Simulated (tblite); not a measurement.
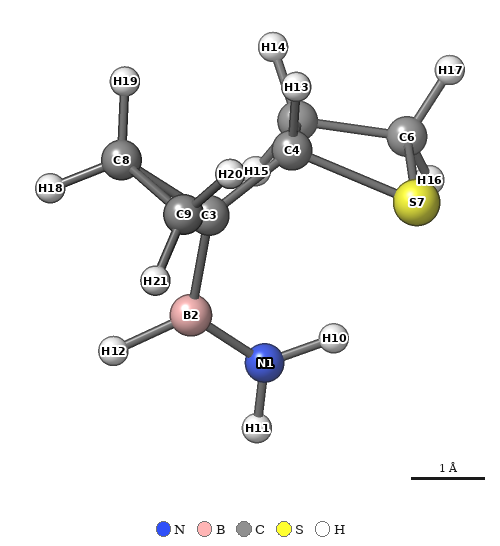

Fig. 1: The structure (ball-and-stick view, seen at a tilt; atoms are numbered from 1 in the order of the input).

# C₆H₁₂BNS: frequency calculation

System: C₆H₁₂BNS.
Method: GFN2-xTB harmonic vibrations, gas phase (tblite 0.8.0).

It belongs to a series of runs on one base structure; here: S inserted into a C-C bond.

Input
```
{"job": {"kind": "ir", "xc": "GFN2-xTB", "basis": "xTB"}, "charge": 0, "multiplicity": 1}
N     -1.325992    -1.901265    -0.358751
B     -1.526001    -0.612683    -0.802323
C     -0.674786     0.595817    -0.243979
C      0.685823     0.371494     0.357258
C      1.704670    -0.385443    -0.505095
C      2.229850    -1.298786     0.599808
S      0.849801    -0.873368     1.729949
C     -0.803263     1.939470    -0.936610
C     -1.476997     1.727299     0.372561
H     -0.659603    -2.130517     0.363673
H     -1.878614    -2.688720    -0.651238
H     -2.370478    -0.410827    -1.593289
H      1.098311     1.306634     0.745952
H      2.461062     0.251050    -0.965403
H      1.197670    -0.948768    -1.287992
H      2.270264    -2.360087     0.365224
H      3.177702    -0.979639     1.029872
H     -1.409706     1.991448    -1.827334
H      0.066017     2.580728    -0.966931
H     -1.073355     2.214353     1.248537
H     -2.551297     1.628754     0.387829
```

The first line tells a small driver script what to run in tblite; the rest is the geometry in Å.

Machine: 1 CPU thread, shared host.

Command:
```bash
OMP_NUM_THREADS=1 python <driver script> task.json out
```

What the program printed
```
mode    cm-1     km/mol
  1      58.0      2.15
  2      79.2      3.18
  3      84.6      0.25
  4     169.8      2.04
  5     187.2      8.19
  6     257.2      1.71
  7     285.2      0.05
  8     308.7      2.05
  9     418.5      0.49
 10     438.9      2.09
 11     543.0      1.35
 12     592.6      3.42
 13     653.8    141.31
 14     664.7     37.64
 15     732.4      7.32
 16     770.6      8.88
 17     803.8      3.91
 18     818.7     29.91
 19     828.1      3.40
 20     887.8      7.63
 21     921.0     35.38
 22     926.8      1.43
 23     947.2      0.71
 24     956.8      1.49
 25    1013.6      4.60
 26    1028.6      9.83
 27    1046.2      0.69
 28    1061.7      1.22
 29    1065.7      4.75
 30    1099.6     65.55
 31    1108.3     16.86
 32    1150.0      0.11
 33    1167.7     16.50
 34    1178.3      9.20
 35    1200.3      5.38
 36    1251.3      2.89
 37    1269.5      1.54
 38    1288.9     10.99
 39    1344.6      9.31
 40    1395.3    119.82
 41    1443.3      0.02
 42    1455.1      1.76
 43    1482.2      0.05
 44    1485.2      0.55
 45    1532.6    150.84
 46    2596.6    188.10
 47    2923.1     28.75
 48    2981.6     14.71
 49    2993.6     34.60
 50    3005.0     23.68
 51    3011.1     27.27
 52    3071.8     20.11
 53    3077.7     33.34
 54    3093.7     20.61
 55    3105.0     55.69
 56    3432.8     41.87
 57    3515.4      0.44
```

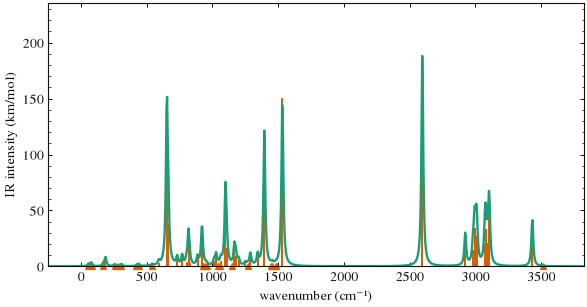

Fig. 2: Harmonic infrared spectrum, unscaled: sticks (degenerate modes added up, dark ones marked on the axis) with a Lorentzian envelope of 16 cm⁻¹ full width, scaled to the tallest stick. 57 modes from 58 to 3515 cm⁻¹, none imaginary. The strongest line is at 2597 cm⁻¹ (188 km/mol).

Key numbers

```csv
quantity,value
outcome,converged
total energy,−717.3196 eV
zero-point energy,108.9470 kcal/mol
wall time,0.88 s
peak memory,0.18 GiB
```

Hardware used: one thread of Arm Neoverse V1. The machine was shared with other jobs.
